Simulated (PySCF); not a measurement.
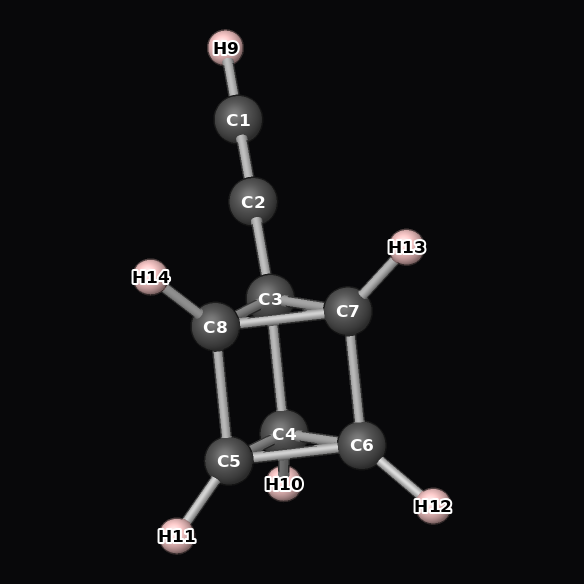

The questions are on Hirshfeld charges. Computed geometry: GFN2-xTB optimisation. No frequency run is at hand to confirm it as a minimum. Level of theory: PBE0/pcSseg-1, gas phase (PySCF 2.14.0).

Give the Hirshfeld charges atom by atom.

```json
{"atom": "C1", "value (e)": "−0.13"}
{"atom": "C2", "value (e)": "−0.05"}
{"atom": "C3", "value (e)": "0.01"}
{"atom": "C4", "value (e)": "−0.04"}
{"atom": "C5", "value (e)": "−0.05"}
{"atom": "C6", "value (e)": "−0.05"}
{"atom": "C7", "value (e)": "−0.03"}
{"atom": "C8", "value (e)": "−0.03"}
{"atom": "H9", "value (e)": "0.09"}
{"atom": "H10", "value (e)": "0.06"}
{"atom": "H11", "value (e)": "0.05"}
{"atom": "H12", "value (e)": "0.05"}
{"atom": "H13", "value (e)": "0.06"}
{"atom": "H14", "value (e)": "0.06"}
```

Time and hardware: the PBE0/pcSseg-1 NMR shielding run behind this (14 atoms in its input) took 34 s (wall time) on one thread of Arm Neoverse N1, with a peak memory of 0.75 GiB. The host was shared with other jobs, which can slow a run.
